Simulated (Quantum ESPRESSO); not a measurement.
# Band structure of CdI₂

A single layer of CdI₂ with a hexagonal cell, 3.4 Å from its lowest to its highest nuclei, a = 4.335 Å in the plane. These bands were taken from a PBE calculation with spin–orbit coupling by Quantum ESPRESSO (a plane-wave cutoff of 1279 eV). Dots are the computed points. Zero is the top of the valence band.

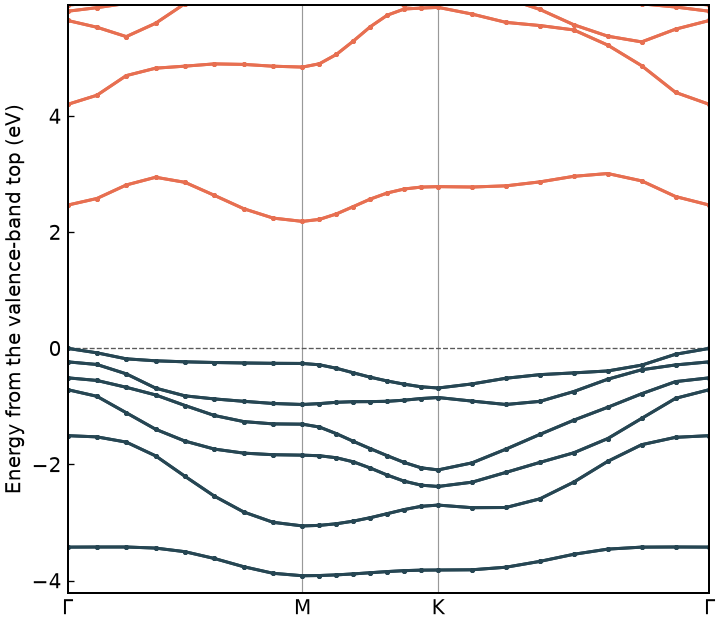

Along this path the valence-band top lies at Γ and the conduction-band bottom at M. The gap between them is 2.19 eV and indirect; the smallest vertical gap is 2.45 eV, at M. The uppermost set of filled bands, five in number, spans 3.1 eV on these lines. A gap of 0.4 eV parts them from the next set. PBE as a rule gives too small a gap, so the measured one is probably larger.

Wall times in the study that this comes from, which may hold more runs than are used here (Quantum ESPRESSO's pw.x, PBE, spin-orbit, CdI2, 3 atoms, cutoff 94 Ry), all on 8 MPI ranks of Arm Neoverse V2, shared host:

| run | k-mesh | wall time |
| --- | --- | --- |
| SCF | 9×9×1 | 2.6 min |
| bands at fixed density | – | 99 s |

Each time is that of one step. Some steps read the files of earlier runs, which need not all be listed here.

[This study's Quantum ESPRESSO runs used version 7.5.]
